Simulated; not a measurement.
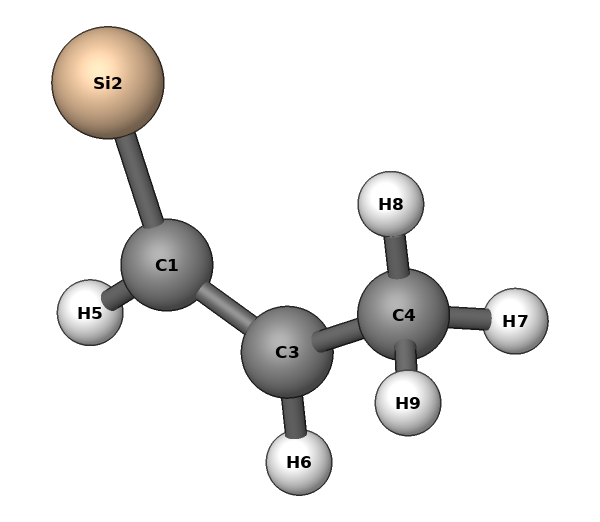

The questions are on Mulliken charges. State: charge +1, singlet. The computed structure is the end point of a PBE-D4/def2-SVP optimisation. No frequency run is at hand to confirm it as a minimum. Method: RKS PBE-D4/def2-SVP.

Q: Which atom carries the highest charge (most positive or least negative)?

A: Si2 (0.73 e).

Q: And the lowest?

A: C1 (−0.27 e).

Give the Mulliken charges atom by atom.

```
atom  value (e)
  C1      −0.27
 Si2       0.73
  C3       0.02
  C4      −0.04
  H5       0.14
  H6       0.11
  H7       0.13
  H8       0.06
  H9       0.13
```

Mulliken values depend strongly on the basis set and can even reverse the polarity of a bond.

Time and hardware: the run behind this (9 atoms in its input) took 24 s on 2 threads of Arm Neoverse V2. The host was shared, so the time is rough. The program was a development build.
